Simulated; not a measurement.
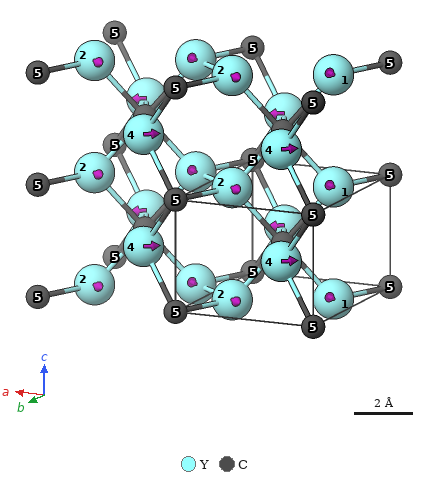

A relaxation of a crystal of Y2C (built on the marcasite_58 type) (coarse preliminary run). The starting structure is drawn; purple arrows show the displacements (the part carried along by the change of the cell is left out), at their true length.

A ball-and-stick model of the cell of the calculation, repeated 2 × 1 × 2 with one cell outlined, seen from a free direction.

Case: marcasite type (Pnnm, No. 58).

All numbers below come from DFT PBE, scalar-relativistic, plane waves, PAW. Set-up: plane-wave cutoff 420 eV; k-point mesh 4 × 4 × 4; occupations gaussian; smearing width 0.1 eV; no spin polarisation; cell and atoms relaxed; force threshold 0.04 eV/Å; at most 70 steps.

> Atoms of which element are displaced furthest, and by how much?

Yttrium: up to 0.62 Å, against 0.00 Å for carbon.

> What happened in the run?

Over 6 accepted moves (7 points after the start) the energy falls by 3.701 eV per cell of the calculation. The largest force component goes from 2.9 to 0.0066 eV/Å. Pressure: −5.98 GPa at the start and 0.01 GPa at the end. At 1 point the geometry stayed and the basis and grid were re-selected for the new cell (energy shift of 15.5 meV per cell of the calculation at most each time). The largest moves relative to the cell, 0.62 Å, are those of Y atoms. C stays in place. Cell: a 5.227 → 5.991 Å (+14.6 %), b 6.380 → 6.059 Å (−5.0 %), c 3.983 → 3.621 Å (−9.1 %). Volume −1.0 %. Among the contacts that change: Y–Y 2.605 → 4.052 Å, Y–Y 3.796 → 3.550 Å, C–Y 2.649 → 2.499 Å, C–Y 2.633 → 2.547 Å. Bonds break: Y–Y (2.60 → 4.05 Å). Bond angles that change, for instance: C–Y–C 120.2° → 133.1°, C–Y–C 97.5° → 92.8°, Y–C–Y 82.5° → 87.2°. The space group stays Pnnm (No. 58). Cost: 47 s on 1 thread of Intel(R) Xeon(R) 6975P-C (Granite Rapids) (shared host), peak memory 0.45 GiB.

Limits of the set-up: the k-point mesh is coarse for a cell with partly filled bands.
